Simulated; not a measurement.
## Single-point calculation of CuMo₂

- system: CuMo₂ (Fm-3m, 3 atoms in the cell)
- method: DFT PBE, scalar-relativistic, plane waves, PAW, no spin polarisation

The structure was made by swapping elements on the sites of another compound; it need not be a known phase. It belongs to a series of runs on one base structure; here: fluorite type (Fm-3m, No. 225). Figures and captions count atoms from 1; the log counts them from 0 in places.

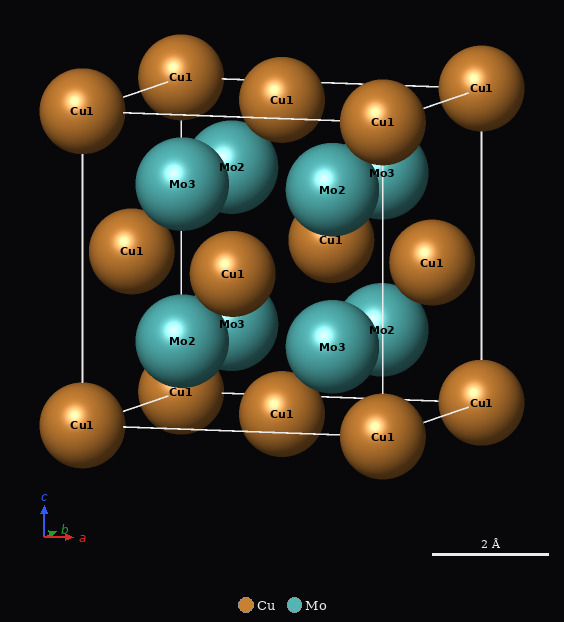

*The structure as given in the input (spheres-only view of the cell 4 times as large as that of the calculation, set on its symmetry axes, seen slightly off an axis; atoms are numbered from 1 in the order of the input).*

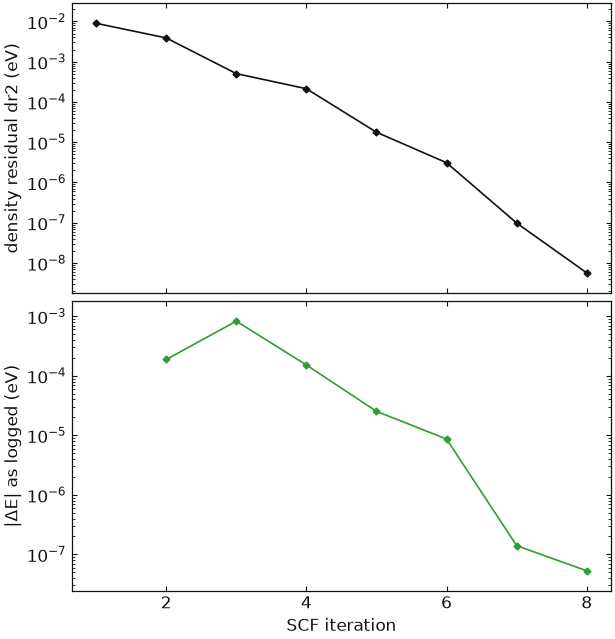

*Convergence of the self-consistent field: density residual dr2 and size of the energy change against the SCF iteration.*

The residual falls at every step.

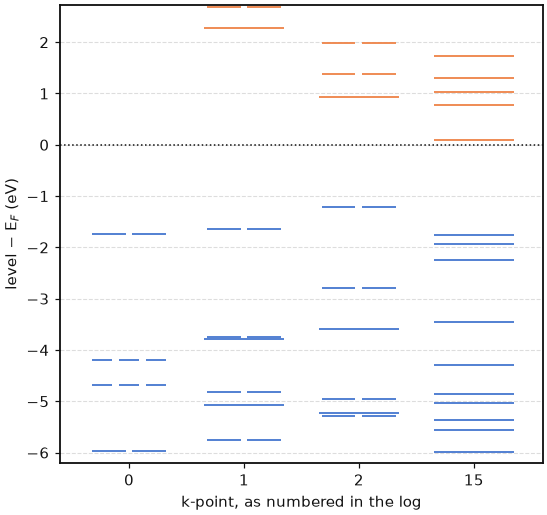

*Kohn–Sham levels near the Fermi level (dotted) at the few k-points that the log prints; levels within 0.02 eV of each other stand side by side.*

The system is metallic on the full mesh.

The input that produced these results follows, with the program's output.

### The input
```yaml
crystal:
  lattice:
    - [0.0, 2.7444426584, 2.7444426584]
    - [2.7444426584, 0.0, 2.7444426584]
    - [2.7444426584, 2.7444426584, 0.0]
  atoms:
    - { symbol: Cu, position: [0.0, 0.0, 0.0] }
    - { symbol: Mo, position: [0.25, 0.25, 0.25] }
    - { symbol: Mo, position: [0.75, 0.75, 0.75] }
basis:
  ecutwfc: 420
kpoints:
  mp_grid: { grid: [6, 6, 6] }
hamiltonian:
  xc: pbe
scf:
  occupations: { method: gaussian, width: 0.1 }
  lower_state_search: "off"
output:
  forces: true
  stress: true
  eigenvalues: true
```

Launched with:
```bash
dft run input.yaml --threads 1 --pin off --max-ram 2560MiB --backend cpu --events-out ev --progress --plain --runs-dir out
```

### What the program printed
```
Engine: dft, x86_64-unknown-linux-gnu
Pseudopotentials: kind: paw
Pseudopotential: Cu, paw, valence charge 19, recommended cutoff 420 eV (normal), Cu.paw
Pseudopotential: Mo, paw, valence charge 14, recommended cutoff 420 eV (normal), Mo.paw
Functional definition: PBE
  parameter kappa = 0.804
  parameter beta = 0.06672455060314922
  exchange = pbe_x(kappa = kappa, mu = beta*pi^2/3)
  correlation = pbe_c(beta = beta)
Crystal: 3 atoms, lattice volume = 41.342 Å³
Basis set: ecut = 420 eV, 869 PW (Γ), exchange–correlation on 54×54×54 points (8 copies of the dense FFT grid, shifted against one another)
Bands: 29, of which v1, the nominal top of the filled ones, is band 24 counted from 1 (23 counted from 0)
Symmetry: 48 space group operations
Space group: Fm-3m (ITA 225), of the structure as read, at distance tolerance 3.5e-5 Å
k-points: 16 of 216
Non-local potential: Cu, projectors of the file, l = 0: 3, l = 1: 2, l = 2: 3, l = 3: 1
Non-local potential: Mo, projectors of the file, l = 0: 3, l = 1: 2, l = 2: 2, l = 3: 1
PAW form: soft (Blöchl's): semilocal exchange-correlation on the pseudo side does not see the compensation charge
PAW one-centre angular grid: Cu, 590 points (default); XC on 64 Gauss nodes
PAW one-centre angular grid: Mo, 590 points (default); XC on 64 Gauss nodes
Initial density: superposition of atomic densities (neutral atoms: chi_scale 0, normalization atom), corrected by the library's trained network
Initial wavefunctions: pseudopotential atomic-orbital guess
Functional: x = pbe(κ = 0.804, μ = 0.2195149727645171), c = pbe(β = 0.06672455060314922)
SCF iter   1: F=—  HF=-16533.486775 eV  |F-HF|=—  |Δ(HF+E_count)|=         —  Δρ=6.37e-3  dr2=8.98e-3  ethr=1.77e-3  ⟨swp⟩=5.2  Hψ=1727  notcnv=0
preconditioner: auto → Kerker (q_TF=auto, 2.787 Å⁻¹)  [metal: Δε(μ)=0.100 eV  Ē_g=5.854 eV  σ=0.100 eV  W_gap=0.47  n_scr=14 (ndim 8)  ℏωp=27.7 eV  f_vac=0.000  D(μ)=2.54/eV (n_scr^D=26)]
SCF iter   2: F=—  HF=-16533.486587 eV  |F-HF|=—  |Δ(HF+E_count)|=   1.88e-4  Δρ=3.68e-3  dr2=3.89e-3  ethr=1.91e-5  ⟨swp⟩=2.0  Hψ=766  notcnv=0
SCF iter   3: F=—  HF=-16533.485760 eV  |F-HF|=—  |Δ(HF+E_count)|=   8.28e-4  Δρ=1.10e-3  dr2=5.05e-4  ethr=8.28e-6  ⟨swp⟩=2.1  Hψ=570  notcnv=0
SCF iter   4: F=—  HF=-16533.485608 eV  |F-HF|=—  |Δ(HF+E_count)|=   1.52e-4  Δρ=7.49e-4  dr2=2.13e-4  ethr=1.07e-6  ⟨swp⟩=2.0  Hψ=618  notcnv=0
SCF iter   5: F=—  HF=-16533.485582 eV  |F-HF|=—  |Δ(HF+E_count)|=   2.53e-5  Δρ=1.74e-4  dr2=1.77e-5  ethr=4.53e-7  ⟨swp⟩=2.0  Hψ=555  notcnv=0
SCF iter   6: F=—  HF=-16533.485574 eV  |F-HF|=—  |Δ(HF+E_count)|=   8.65e-6  Δρ=1.05e-4  dr2=3.09e-6  ethr=3.77e-8  ⟨swp⟩=2.0  Hψ=602  notcnv=0
SCF iter   7: F=—  HF=-16533.485574 eV  |F-HF|=—  |Δ(HF+E_count)|=   1.40e-7  Δρ=2.22e-5  dr2=9.83e-8  ethr=2.13e-10  ⟨swp⟩=6.3  Hψ=2121  notcnv=0
SCF iter   8: F=-16533.485574 eV  HF=-16533.485574 eV  |F-HF|=1.81e-9  |Δ(HF+E_count)|=   5.30e-8  Δρ=4.99e-6  dr2=5.68e-9  ethr=2.09e-10  ⟨swp⟩=4.0  Hψ=1420  notcnv=0
SCF 1 converged in 8 iterations: F = -16533.485574 eV  dr2 = 5.68e-9
  greatest PAW one-centre occupation: 1.000 electrons in one spin orbital (limit 2), on the Cu atom at site 0 (counted from 0), in its partial waves of l = 0
SCF converged after 8 iterations
Free energy (F): -16533.485574 eV
Harris-Foulkes:  -16533.485574 eV  (|F-HF|=1.81e-9)
Internal energy: -16533.472466 eV  (E = F + TS)
E sigma→0 (E₀):  -16533.479020 eV
Entropy (-TS):   -0.013107 eV (-4.369 meV/atom)
Fermi energy:    20.866824 eV
--- Per-component energies (eV) ---
  E_band       = -423.297139
  E_kinetic    = 1195.711427
  E_local      = -6359.118264  (includes V_loc(G=0)·N_el)
  E_nonlocal   = 669.708667
  E_hartree    = 2687.170079
  E_xc         = -462.039458
  E_vxc        = -581.060007  (∫ρ·V_xc dr)
  E_paw        = -8056.799175  (= ΣΔE_a)
  E_vpaw       = -722.876894  (= ΣTr[D̂ρ^β])
  E_aug_tail   = 0.000363  (compensation charges beyond the density's cutoff)
  E_ewald      = -6208.106106
  E_smearing   = -0.013107  (= −TS)
  E_closure    = 0.000000  (closes the sum)
  Σ components = -16533.485574   (vs F -16533.485574, Δ=0.00e0)
--- Forces (eV/Å), atoms counted from 1 ---
  atom   1  Cu    -0.00000000     0.00000000    -0.00000000
  atom   2  Mo    -0.00000000    -0.00000000     0.00000000
  atom   3  Mo    -0.00000000    -0.00000000    -0.00000000
  max |Σ_I F_I| component: 3.24e-17 eV/Å
--- Stress (GPa, compression-positive) ---
       44.725231       0.000000      -0.000000
       -0.000000      44.725231      -0.000000
        0.000000       0.000000      44.725231
  P = ⅓ Tr σ = 44.7252 GPa (447.252 kbar)
--- Band table (eV; the first three rows and the last of 16) ---
  k-point 0: bands = ["-93.3817", "-50.7431", "-50.7431", "-50.7431", "-40.0119", "-39.6837", "-14.3700", "-14.3700", "-14.3700", "-13.6455", "-13.6455", "-13.6455", "12.8240", "14.9056", "14.9056", "16.1939", "16.1939", "16.1939", "16.6762", "16.6762", "16.6762", "19.1250", "19.1250", "24.0160", "24.0160", "24.0160", "25.8538", "25.8538", "27.7547"]
  k-point 1: bands = ["-93.3817", "-50.7436", "-50.7431", "-50.7431", "-39.9886", "-39.7053", "-14.3302", "-14.3259", "-14.3259", "-13.7136", "-13.6991", "-13.6991", "13.3540", "15.1186", "15.1186", "15.8010", "16.0427", "16.0427", "17.0835", "17.1257", "17.1257", "19.2282", "19.2282", "23.1480", "23.5444", "23.5444", "24.7246", "24.7246", "28.6682"]
  k-point 2: bands = ["-93.3817", "-50.7446", "-50.7432", "-50.7432", "-39.9264", "-39.7639", "-14.2217", "-14.2027", "-14.2027", "-13.8777", "-13.8415", "-13.8415", "14.6478", "15.5743", "15.5743", "15.6328", "15.9046", "15.9046", "17.2826", "18.0658", "18.0658", "19.6628", "19.6628", "21.7916", "22.2552", "22.2552", "22.8492", "22.8492", "25.3607"]
  k-point 15: bands = ["-93.3816", "-50.7449", "-50.7439", "-50.7434", "-39.8679", "-39.8162", "-14.5959", "-14.5160", "-14.2588", "-13.8026", "-13.5426", "-13.4951", "14.8711", "15.3023", "15.5033", "15.8380", "16.0158", "16.5767", "17.4042", "18.6176", "18.9425", "19.1016", "20.9596", "21.6402", "21.9050", "22.1703", "22.5959", "23.6388", "23.6508"]
```

### Summary

```json
{"quantity": "outcome", "value": "converged"}
{"quantity": "space group (tolerance 0.01 Å)", "value": "Fm-3m (225)"}
{"quantity": "electrons treated", "value": "47"}
{"quantity": "free energy", "value": "−16533.4856 eV"}
{"quantity": "Fermi energy", "value": "20.867 eV"}
{"quantity": "gap on the k-point mesh", "value": "none (metallic)"}
{"quantity": "pressure", "value": "44.73 GPa"}
{"quantity": "largest force (length of the vector)", "value": "under 0.001 eV/Å"}
{"quantity": "hardware", "value": "1 thread of Intel Xeon @ 2.90GHz (Ice Lake), 192 GiB of memory available, shared host"}
{"quantity": "wall time", "value": "1.6 s"}
{"quantity": "peak memory", "value": "0.33 GiB"}
```

### Remarks

The cell is under a pressure of 45 GPa at this level, so it is not at its equilibrium volume.
